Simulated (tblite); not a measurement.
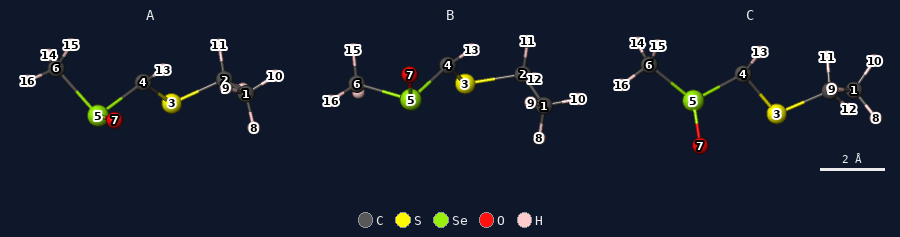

3 geometries from one relaxation of C4H9OSSe (multiplicity 2), in shuffled order. Style: ball-and-stick. Shown at a tilt.

Theory: GFN2-xTB geometry optimisation, gas phase (tblite). 

Question: Put them in the order of the run, from the start to the converged end.

Answer: C, A, B. They are steps 0, 70, 157, at +43.2 kcal/mol, +2.13 kcal/mol relative to the last. O7 moves most after the best rigid fit: 2.77 Å. Largest moves by element: O 2.77 Å, H 1.85 Å, Se 1.13 Å, S 1.02 Å, C 0.84 Å. Near-neighbour distances that change, for instance: Se5–C6 1.892 → 1.973 Å, S3–C4 1.794 → 1.718 Å, C1–H10 1.130 → 1.088 Å, C6–H14 1.123 → 1.085 Å. Among the angles between lasting bonds that change: C4–Se5–C6 117.5° → 97.1°, C4–Se5–O7 116.4° → 103.4°, C6–Se5–O7 116.9° → 104.3°. Among other motions, groups turn about S3–C4 by about 35°, C1–C2 by about 30°. Over 157 geometry steps the energy falls by 43.2 kcal/mol.

Run time: the GFN2-xTB geometry optimisation behind this (16 atoms in its input) took 1.2 s on one thread of Arm Neoverse V1, with a peak memory of 0.18 GiB. The host was shared, so the time is rough.
